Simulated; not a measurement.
**Al(110) / 3 layers Au(110) / Al(110): resistance against film thickness**

Aim: what a thin film of another metal adds to the resistance, first Al(110) / 3 layers Au(110) / Al(110).

Calculated with an electronic-structure code; plane-wave DFT, PBEsol, PAW files; ballistic transport by layer matching (Landauer), zero bias; PAW set soft_1, in the first sound run; inputs show where later runs differ.

### Step 1. The starting structure

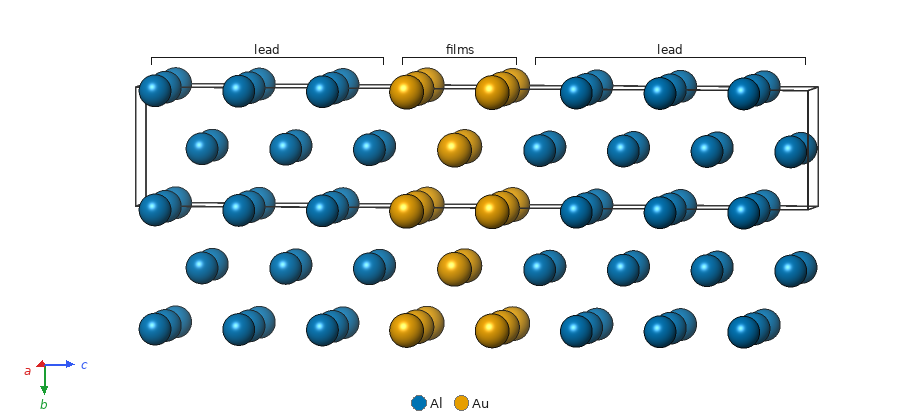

Start, viewed from the side, with the c axis across the page; aluminium blue, gold orange. 2×2×1 cells are drawn. Some periodic images of atoms are drawn too.

The cell holds 16 atoms: 13 Al and 3 Au. Cell: a = 2.862 Å, b = 4.048 Å, c = 22.996 Å, α = 90.0°, β = 90.0°, γ = 90.0°. It derives from Al and Au. Regions: lead, 13 atoms (13 Al); films, 3 atoms (3 Au). The structure is stacked along c, and the current runs across the ab planes.

### Step 2. With 3 layers

The film is laid into the lead at the lead's in-plane lattice, and the cell closes on the lead's own image. The mesh across the current, 26×18, is finer than the density's, because channels open and close sharply across the zone. Energies from -1 to 1 eV in steps of 0.036 eV cover the slope of the Fermi function at 300 K, so the program can form a conductance.

The input, input.yaml:

```yaml
crystal:
  lattice:
    - [2.862347037, 0.0, 0.0]
    - [0.0, 4.04797, 0.0]
    - [0.0, 0.0, 22.9958491924]
  atoms:
    - { symbol: Al, position: [0.0, 0.0, 0.0311180837] }
    - { symbol: Al, position: [0.5, 0.5, 0.093354251] }
    - { symbol: Al, position: [0.0, 0.0, 0.1555904184] }
    - { symbol: Al, position: [0.5, 0.5, 0.2178265857] }
    - { symbol: Al, position: [0.0, 0.0, 0.280062753] }
    - { symbol: Al, position: [0.5, 0.5, 0.3422989204] }
    - { symbol: Au, position: [0.0, 0.0, 0.4052386415] }
    - { symbol: Au, position: [0.5, 0.5, 0.4688819163] }
    - { symbol: Au, position: [0.0, 0.0, 0.5325251912] }
    - { symbol: Al, position: [0.5, 0.5, 0.5954649123] }
    - { symbol: Al, position: [0.0, 0.0, 0.6577010796] }
    - { symbol: Al, position: [0.5, 0.5, 0.719937247] }
    - { symbol: Al, position: [0.0, 0.0, 0.7821734143] }
    - { symbol: Al, position: [0.5, 0.5, 0.8444095816] }
    - { symbol: Al, position: [0.0, 0.0, 0.906645749] }
    - { symbol: Al, position: [0.5, 0.5, 0.9688819163] }
kpoints:
  mp_grid: { grid: [13, 9, 2] }
hamiltonian:
  xc: pbesol
  pseudopotentials: { kind: paw, paw: { folder: soft_1 }, xc_functional: pbe }
scf:
  occupations: { method: fermi_dirac, width: 0.1 }
output:
  transmission: { leads: [[0, 1]], kmesh: [26, 18], e_range: [-1.0, 1.0], de: 0.036 }
  write_potential: true
  write_density: true
  volumetric_format: npy
  elf: true
```

Started as:

```console
dft run input.yaml --threads 4 --pin off --max-ram 8192MiB --backend cpu --events-out ev --progress --plain --runs-dir out
```

Numbers of over 12 decimals in the logs are rounded to 6 here.

The log of the run:

```text
Engine: dft, aarch64-unknown-linux-gnu
Pseudopotentials: kind: paw
Pseudopotential: Al, paw, valence charge 3, recommended cutoff 420 eV (normal), soft_1/Al.paw
Pseudopotential: Au, paw, valence charge 19, recommended cutoff 420 eV (normal), soft_1/Au.paw
Functional definition: PBEsol
  exchange = pbesol_x
  correlation = pbesol_c
Crystal: 16 atoms, lattice volume = 266.446 Å³
Basis set: ecut = 420 eV, 5221 PW (Γ)
Bands: 64, of which v1, the nominal top of the filled ones, is band 48 counted from 1 (47 counted from 0)
Symmetry: 8 space group operations
Space group: Pmmm (ITA 47), of the structure as read, at distance tolerance 6.4e-5 Å
k-points: 70 of 234
Non-local potential: Al, projectors of the file, l = 0: 2, l = 1: 2, l = 2: 1
Non-local potential: Au, projectors of the file, l = 0: 3, l = 1: 2, l = 2: 2, l = 3: 1
PAW form: soft (Blöchl's): semilocal exchange-correlation on the pseudo side does not see the compensation charge
PAW frozen core: Al, regenerated for the run's functional, and the local potential with it (the file was generated under x = pbe(κ = 0.804, μ = 0.219515), c = pbe(β = 0.066725))
PAW frozen core: Au, regenerated for the run's functional, and the local potential with it (the file was generated under x = pbe(κ = 0.804, μ = 0.219515), c = pbe(β = 0.066725))
PAW one-centre angular grid: Al, 110 points (default); XC on 64 Gauss nodes
PAW one-centre angular grid: Au, 590 points (default); XC on 64 Gauss nodes
Initial density: superposition of atomic densities (chi_scale 0.1, normalization cell, long waves of neutral atoms (reshape's long-wave potential 16.64 eV rms, cloud 2.57 Å wide))
Initial wavefunctions: pseudopotential atomic-orbital guess
Functional: x = pbesol(κ = 0.804, μ = 0.123457), c = pbesol(β = 0.046)
SCF iter   1: F=—  HF=-45885.170066 eV  |F-HF|=—  |Δ(HF+E_count)|=         —  Δρ=2.47e-1  dr2=2.58e3  ethr=3.10e-3  ⟨swp⟩=7.8  Hψ=20277  notcnv=0  defer=2
preconditioner: auto → Kerker (q_TF=auto, 2.301 Å⁻¹)  [metal: Δε(μ)=0.005 eV  Ē_g=6.085 eV  σ=0.100 eV  W_gap=0.01  n_scr=52 (ndim 8)  ℏωp=19.3 eV  f_vac=0.000  D(μ)=11.80/eV (n_scr^D=108)]
SCF iter   2: F=—  HF=-45857.464680 eV  |F-HF|=—  |Δ(HF+E_count)|=    2.77e1  Δρ=1.10e-1  dr2=6.02e2  ethr=3.10e-3  ⟨swp⟩=4.3  Hψ=10754  notcnv=0  defer=41
SCF iter   3: F=—  HF=-45848.599747 eV  |F-HF|=—  |Δ(HF+E_count)|=    8.86e0  Δρ=2.80e-2  dr2=6.41e1  ethr=3.10e-3  ⟨swp⟩=4.7  Hψ=10220  notcnv=0  defer=85
SCF iter   4: F=—  HF=-45847.255182 eV  |F-HF|=—  |Δ(HF+E_count)|=    1.34e0  Δρ=1.73e-2  dr2=2.42e1  ethr=3.10e-3  ⟨swp⟩=3.7  Hψ=8508  notcnv=0  defer=122
SCF iter   5: F=—  HF=-45846.828767 eV  |F-HF|=—  |Δ(HF+E_count)|=   4.26e-1  Δρ=1.08e-2  dr2=9.20e0  ethr=3.10e-3  ⟨swp⟩=1.6  Hψ=4447  notcnv=0  defer=121
SCF iter   6: F=—  HF=-45846.595028 eV  |F-HF|=—  |Δ(HF+E_count)|=   2.34e-1  Δρ=5.01e-3  dr2=1.47e0  ethr=3.10e-3  ⟨swp⟩=3.5  Hψ=6152  notcnv=0  defer=144
SCF iter   7: F=—  HF=-45846.549520 eV  |F-HF|=—  |Δ(HF+E_count)|=   4.55e-2  Δρ=1.81e-3  dr2=1.86e-1  ethr=1.53e-3  ⟨swp⟩=1.8  Hψ=4627  notcnv=0  defer=160
SCF iter   8: F=—  HF=-45846.542879 eV  |F-HF|=—  |Δ(HF+E_count)|=   6.64e-3  Δρ=2.49e-4  dr2=3.37e-4  ethr=1.94e-4  ⟨swp⟩=2.2  Hψ=5068  notcnv=0  defer=162
SCF iter   9: F=—  HF=-45846.543247 eV  |F-HF|=—  |Δ(HF+E_count)|=   3.68e-4  Δρ=1.03e-4  dr2=7.07e-4  ethr=3.51e-7  ⟨swp⟩=2.8  Hψ=8047  notcnv=0  defer=155
SCF iter  10: F=—  HF=-45846.543233 eV  |F-HF|=—  |Δ(HF+E_count)|=   1.42e-5  Δρ=2.55e-5  dr2=7.04e-6  ethr=3.51e-7  ⟨swp⟩=1.0  Hψ=4333  notcnv=0  defer=155
SCF iter  11: F=—  HF=-45846.543254 eV  |F-HF|=—  |Δ(HF+E_count)|=   2.06e-5  Δρ=6.06e-6  dr2=3.85e-7  ethr=7.34e-9  ⟨swp⟩=2.0  Hψ=5932  notcnv=0  defer=155
SCF iter  12: F=-45846.543254 eV  HF=-45846.543254 eV  |F-HF|=7.11e-9  |Δ(HF+E_count)|=   3.84e-8  Δρ=1.13e-6  dr2=8.65e-9  ethr=1.04e-10  ⟨swp⟩=13.1  Hψ=18170  notcnv=0
SCF 1 converged in 12 iterations: F = -45846.543254 eV  dr2 = 8.65e-9
  greatest PAW one-centre occupation: 1.000 electrons in one spin orbital (limit 2), on the Au atom at site 8 (counted from 0), in its partial waves of l = 0
transmission: 448 of 4480 steps passed
transmission: 896 of 4480 steps passed
[...]
transmission: 4480 of 4480 steps passed
SCF converged after 12 iterations
Free energy (F): -45846.543254 eV
Harris-Foulkes:  -45846.543254 eV  (|F-HF|=7.11e-9)
Internal energy: -45846.332245 eV  (E = F + TS)
E sigma→0 (E₀):  -45846.437749 eV
Entropy (-TS):   -0.211009 eV (-13.188 meV/atom)
Fermi energy:    10.345360 eV
--- Per-component energies (eV) ---
  E_band       = -1006.986461
  E_kinetic    = 2024.428785
  E_local      = -50810.882764  (includes V_loc(G=0)·N_el)
  E_nonlocal   = 431.494914
  E_hartree    = 24875.021147
  E_xc         = -1128.923111
  E_vxc        = -1165.248760  (∫ρ·V_xc dr)
  E_paw        = -34706.292460  (= ΣΔE_a)
  E_vpaw       = -1236.806003  (= ΣTr[D̂ρ^β])
  E_aug_tail   = 0.004890  (compensation charges beyond the density's cutoff)
  E_ewald      = 13467.638966
  E_core_change = 1.177389  (= ΣΔE_core)
  E_smearing   = -0.211009  (= −TS)
  E_closure    = 0.000000  (closes the sum)
  Σ components = -45846.543254   (vs F -45846.543254, Δ=0.00e0)
--- Band table (eV; the first three rows and the last of 70) ---
  k-point 0: bands = [... 44 lower, 9.4217, 9.5148, 10.0509, 10.1876, 10.4775, 10.7900, 10.9239, 11.1029, ... 12 higher]
  k-point 1: bands = [... 44 lower, 9.1286, 9.7762, 9.8390, 10.1365, 10.3038, 11.0126, 11.6544, 11.8332, ... 12 higher]
  k-point 2: bands = [... 44 lower, 9.8155, 10.0547, 10.2452, 10.2993, 10.7483, 11.0533, 11.6634, 11.6969, ... 12 higher]
  k-point 69: bands = [... 44 lower, 8.2551, 8.4320, 8.5344, 8.5888, 9.0625, 9.3041, 9.4363, 9.7274, ... 12 higher]
--- Transmission ---
  basis      : 101 plane waves across, 32 finite elements along
  points     : 140, standing for a mesh of 26 x 18
  filling    : by the input's occupations and mesh, since the crystals that have channels conduct as metals do. If one of these is a semiconductor, that mesh has misplaced its level
  energies   : 56 from -1.000000 to 0.980000 eV about the Fermi level, 0.036000 eV apart; the leads are filled to 0.000000 eV, and channels, transmission and decay are at 0.008000 eV
  crystal 0  : Al2, at the sites [0, 1], period 2.8623 Å, over 18.61 Å; its Hamiltonian steps by up to 10.3 meV
    offset         : up to 0.0000 Å between an atom of the period and one for which it stands
    filled         : 10.9 meV under the level at which it is neutral
    channels       : 2.185897e0 a spin
    conductance    : 1.4561e15 S/m² at 300 K; may be off by some 0.0 % by where its bands' edges are placed, 7.0 % from the k-mesh, 0.1 % from the distance to neutral
    slowest decay  : 0.0093 /Å at (0.5000, 0.3333)
  junction   : crystal 0 to crystal 0, 0.00 to 20.13 Å
    transmission   : 1.067324e0 a spin
    conductance    : 7.1171e14 S/m² at 300 K (7.4754e14 on every other point, 7.1157e14 on every other energy)
    error estimate : 0.0 % from the energy spacing and 0.0 % from band edges of the leads and from resonances (wavevectors taken as independent; lower de), 6.8 % from the k-mesh, 2.3 % from the steps of its leads' Hamiltonians or their offsets (lay more layers), 0.1 % from the distance to neutral
    resistance     : 7.1834e-4 Ω µm² beyond half of each lead's own
```

Elapsed: 5.3 min, on 4 threads of Arm Neoverse V2, shared host; peak memory 1.2 GiB.

This step gave:

* free energy: -45846.5433 eV
* energy at zero smearing: -45846.4377 eV
* Fermi energy: 10.35 eV
* cell area: 11.59 Å²
* step of the lead's potential: 10.3 meV
* ballistic conductance of the lead: 1.46e15 S/m²
* estimated errors of the lead's conductance: 0, 7, 0.1 % (band edges, k-mesh, distance from neutral)
* lead conductance per cell: 2.177 G₀
* conductance of the junction: 7.12e14 S/m²
* junction conductance per cell: 1.064 G₀
* estimated errors of the junction's conductance: 0, 0, 6.8, 2.3, 0.1 % (energy step, band edges, k-mesh, leads' steps, distance from neutral)
* area resistance that the stack adds (contact term taken off, spin by spin): 0.7183 fΩ m²

Per spin. Table of transmission, zone mean by energy, zero at the Fermi level:

| energy (eV) | transmission, zone mean |
| --- | --- |
| -1.000 | 1.01 |
| -0.892 | 1.01 |
| -0.784 | 0.999 |
| -0.640 | 1.02 |
| -0.532 | 1.05 |
| -0.496 | 1.06 |
| -0.424 | 1.04 |
| -0.316 | 1.03 |
| -0.172 | 1.02 |
| -0.064 | 1.05 |
| 0.008 | 1.07 |
| 0.044 | 1.06 |
| 0.152 | 1.12 |
| 0.296 | 1.12 |
| 0.404 | 1.13 |
| 0.512 | 1.13 |
| 0.620 | 1.13 |
| 0.764 | 1.18 |
| 0.800 | 1.20 |
| 0.872 | 1.19 |
| 0.980 | 1.18 |

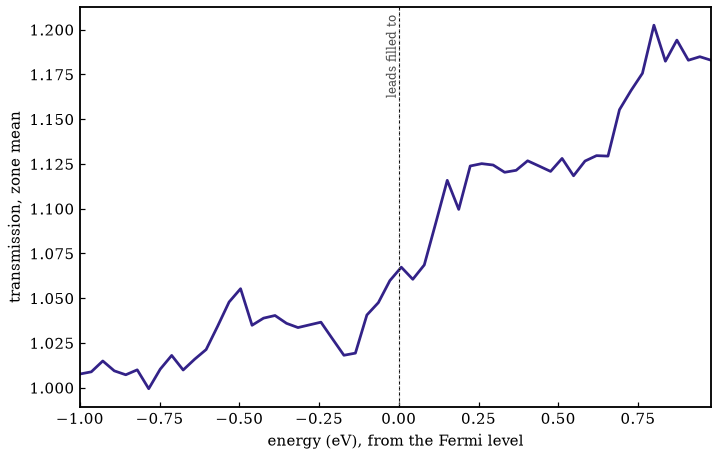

Transmission, zone mean against energy.

Per spin. Table of open channels, zone mean, lead by energy, zero at the Fermi level:

| energy (eV) | open channels, zone mean, lead |
| --- | --- |
| -1.000 | 2.08 |
| -0.892 | 2.12 |
| -0.784 | 2.10 |
| -0.640 | 2.10 |
| -0.532 | 2.07 |
| -0.424 | 2.07 |
| -0.316 | 2.07 |
| -0.172 | 2.04 |
| -0.064 | 2.14 |
| 0.008 | 2.19 |
| 0.044 | 2.16 |
| 0.152 | 2.25 |
| 0.296 | 2.37 |
| 0.404 | 2.35 |
| 0.512 | 2.32 |
| 0.620 | 2.28 |
| 0.764 | 2.42 |
| 0.872 | 2.49 |
| 0.980 | 2.46 |

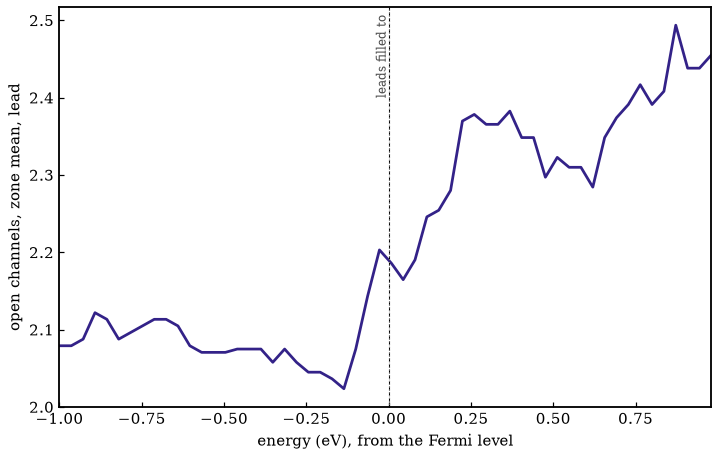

Open channels, zone mean, lead against energy.

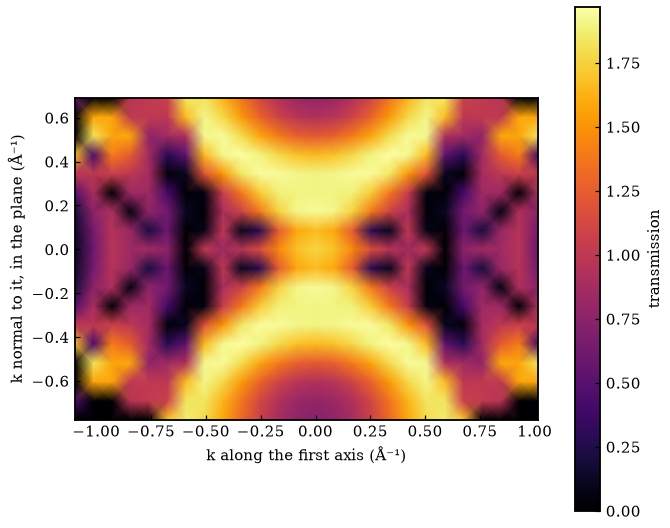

Transmission over k1 and k2. At 0.0080 eV from the Fermi level.

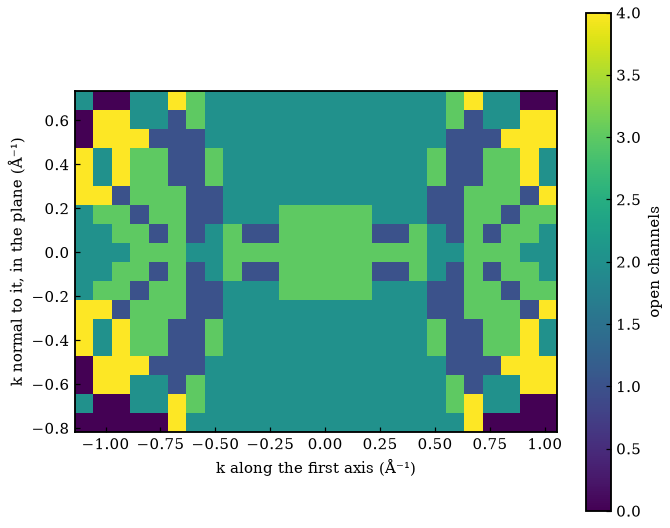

Open channels over k1 and k2. At 0.0080 eV from the Fermi level.

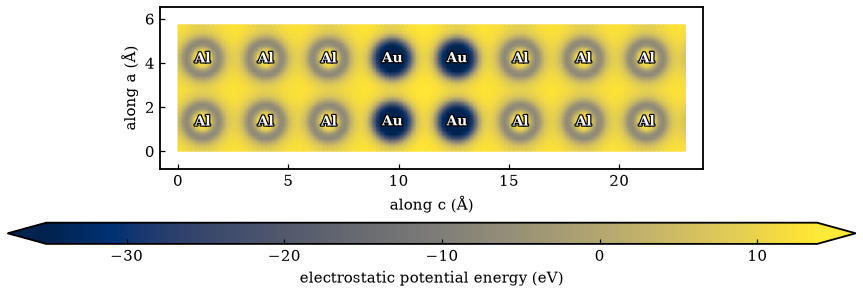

Electrostatic potential energy in the ca plane at fractional y = 0.000, with atoms of Al and Au within 0.2 Å of it. With pseudopotentials it is smooth inside the atoms' cores, unlike the true potential. The map starts off the cell's origin, so that atoms lie inside it.

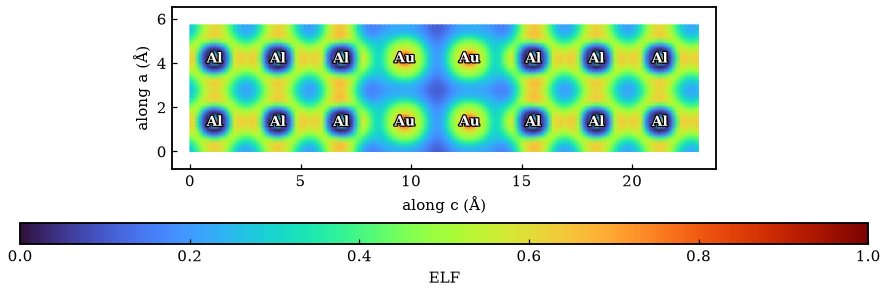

ELF in the ca plane at fractional y = 0.000, with atoms of Al and Au within 0.2 Å of it. It is the smooth field of the valence electrons, not physical close to the nuclei. The map starts off the cell's origin, so that atoms lie inside it.

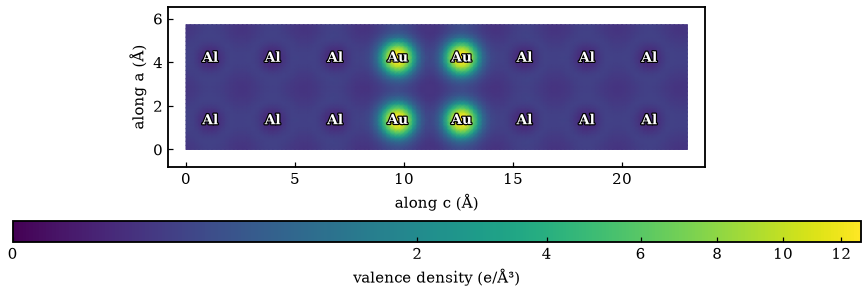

Valence density in the ca plane at fractional y = 0.000, with atoms of Al and Au within 0.2 Å of it. It is the smooth field of the valence electrons, not physical close to the nuclei. The map starts off the cell's origin, so that atoms lie inside it. The colour scale is stretched toward low values.

The lead's potential steps by 10 meV from period to period, small in itself. The program estimates the junction's conductance to 6.8 % from the k-mesh, 0.1 % from the leads' distance from neutral and 2.3 % from their steps.

By hand: 1/G − 1/G_lead = 1/0.7117 − 1/1.456 = 0.718 fΩ m² with G in 10¹⁵ S/m².

### Step 3. With 5 layers, k-mesh 13×9×1, film layers 5

The stack now holds 5 film layers; the k-mesh follows the cell, and the energies span -0.27 to 0.27 eV.

System of this step: Al(110) / 5 layers Au(110) / Al(110). The cell holds 18 atoms: 13 Al and 5 Au. Its edges and angles: a = 2.862 Å, b = 4.048 Å, c = 25.923 Å, α = 90.0°, β = 90.0°, γ = 90.0°. It derives from Al and Au. Regions: lead, 13 atoms (13 Al); films, 5 atoms (5 Au). The structure is stacked along c, and the current runs across the ab planes.

The input, input.yaml:

```yaml
crystal:
  lattice:
    - [2.862347037, 0.0, 0.0]
    - [0.0, 4.04797, 0.0]
    - [0.0, 0.0, 25.9229114934]
  atoms:
    - { symbol: Al, position: [0.0, 0.0, 0.0276044132] }
    - { symbol: Al, position: [0.5, 0.5, 0.0828132395] }
    - { symbol: Al, position: [0.0, 0.0, 0.1380220658] }
    - { symbol: Al, position: [0.5, 0.5, 0.1932308921] }
    - { symbol: Al, position: [0.0, 0.0, 0.2484397185] }
    - { symbol: Al, position: [0.5, 0.5, 0.3036485448] }
    - { symbol: Au, position: [0.0, 0.0, 0.3594814837] }
    - { symbol: Au, position: [0.5, 0.5, 0.4159385353] }
    - { symbol: Au, position: [0.0, 0.0, 0.4723955868] }
    - { symbol: Au, position: [0.5, 0.5, 0.5288526384] }
    - { symbol: Au, position: [0.0, 0.0, 0.5853096899] }
    - { symbol: Al, position: [0.5, 0.5, 0.6411426289] }
    - { symbol: Al, position: [0.0, 0.0, 0.6963514552] }
    - { symbol: Al, position: [0.5, 0.5, 0.7515602815] }
    - { symbol: Al, position: [0.0, 0.0, 0.8067691079] }
    - { symbol: Al, position: [0.5, 0.5, 0.8619779342] }
    - { symbol: Al, position: [0.0, 0.0, 0.9171867605] }
    - { symbol: Al, position: [0.5, 0.5, 0.9723955868] }
kpoints:
  mp_grid: { grid: [13, 9, 1] }
hamiltonian:
  xc: pbesol
  pseudopotentials: { kind: paw, paw: { folder: soft_1 }, xc_functional: pbe }
scf:
  occupations: { method: fermi_dirac, width: 0.1 }
output:
  transmission:
    leads: [[0, 1]]
    kmesh: [26, 18]
    e_range: [-0.27, 0.27]
    de: 0.036
  write_potential: true
  write_density: true
  volumetric_format: npy
```

The log of the run:

```text
[...]
Crystal: 18 atoms, lattice volume = 300.361 Å³
Basis set: ecut = 420 eV, 5871 PW (Γ)
Bands: 85, of which v1, the nominal top of the filled ones, is band 67 counted from 1 (66 counted from 0)
Symmetry: 8 space group operations
[...]
k-points: 35 of 117
[...]
--- Transmission ---
  basis      : 101 plane waves across, 33 finite elements along
  points     : 140, standing for a mesh of 26 x 18
[...]
filled         : 19.0 meV under the level at which it is neutral
    channels       : 2.185897e0 a spin
[...]
slowest decay  : 0.0103 /Å at (0.5000, 0.3333)
  junction   : crystal 0 to crystal 0, 0.00 to 23.06 Å
    transmission   : 9.458765e-1 a spin
[...]
resistance     : 9.1731e-4 Ω µm² beyond half of each lead's own
[key lines of the parts left out:]
SCF converged after 12 iterations
Free energy (F): -71864.304212 eV
Fermi energy:    11.490433 eV
```

Wall time 2.8 min (4 threads); peak memory 1.2 GiB; 10 min of CPU time.

This step gave:

```
free energy                                                                : -71864.3042 eV
energy at zero smearing                                                    : -71864.1988 eV
Fermi energy                                                               : 11.49 eV
step of the lead's potential                                               : 6.6 meV
ballistic conductance of the lead                                          : 1.45e15 S/m²
lead conductance per cell                                                  : 2.175 G₀
conductance of the junction                                                : 6.23e14 S/m²
junction conductance per cell                                              : 0.9319 G₀
estimated errors of the junction's conductance                             : 0.2, 0.1, 7.1, 2, 0.4 % (energy step, band edges, k-mesh, leads' steps, distance from neutral)
area resistance that the stack adds (contact term taken off, spin by spin) : 0.9173 fΩ m²
```

Per spin. The transmission, zone mean by energy, zero at the Fermi level:

| energy (eV) | transmission, zone mean |
| --- | --- |
| -0.270 | 0.907 |
| -0.234 | 0.909 |
| -0.198 | 0.914 |
| -0.162 | 0.891 |
| -0.126 | 0.888 |
| -0.090 | 0.887 |
| -0.054 | 0.923 |
| -0.018 | 0.929 |
| 0.018 | 0.946 |
| 0.054 | 0.942 |
| 0.090 | 0.932 |
| 0.126 | 0.957 |
| 0.162 | 0.961 |
| 0.198 | 0.963 |
| 0.234 | 0.985 |
| 0.270 | 0.994 |

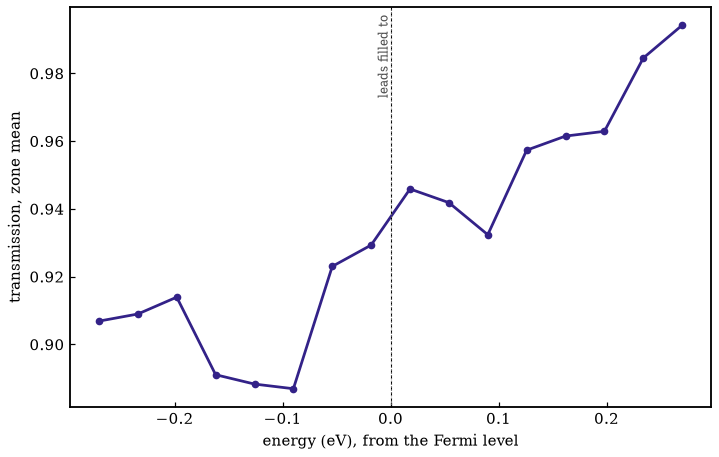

Transmission, zone mean, plotted against energy.

The conductance of the junction is 6.2e14 S/m², 12 % under the 7.1e14 S/m² of the last finished run, no more than the error estimates, leads' steps apart, of 6.8 and 7.1 % together.

[end of part 1 of 3]

[Logs are printed without paths, hosts, clocks, repeated set-up lines and the standing remarks that a program may print on its own settings, such as how far it seeks lower states.]

[Hosts, paths, dates, database ids (printed as entryN), source tags and the programs' standing remarks are cut or masked in the printed files.]
